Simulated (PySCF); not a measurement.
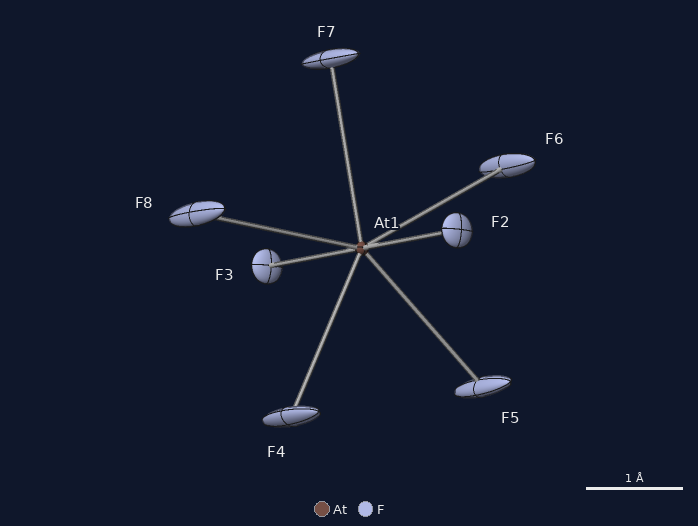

Displacement ellipsoids at the 50 % level, enlarged 1.5 times, from the internal vibrations of the free molecule (harmonic, no overall translation or rotation; no half-axis is drawn under 0.075 Å). Vibrations computed with RKS-based PBE0, At def2-SVP with ECP60, F def2-SVP; scalar-relativistic core potentials; density fitting (PySCF 2.14.0). Temperature: 298 K.

Which atom moves most?

Answer. F4, F5, F6, F7, F8, with U_eq = 0.0216 Å².

List U_eq and the three principal root-mean-square amplitudes for each kind of atom.

| atom | U_eq (Å²) | rms amplitudes (Å) |
| --- | --- | --- |
| At1 | 0.00013 | 0.011, 0.011, 0.012 |
| F2, F3 | 0.0048 | 0.040, 0.080, 0.080 |
| F4, F5, F6, F7… | 0.0216 | 0.041, 0.055, 0.245 |

Timing: the PySCF run behind this (8 atoms in its input) took 83 s (wall time) on 4 threads of Intel Xeon Platinum 8488C (Sapphire Rapids). The host was shared with other jobs.
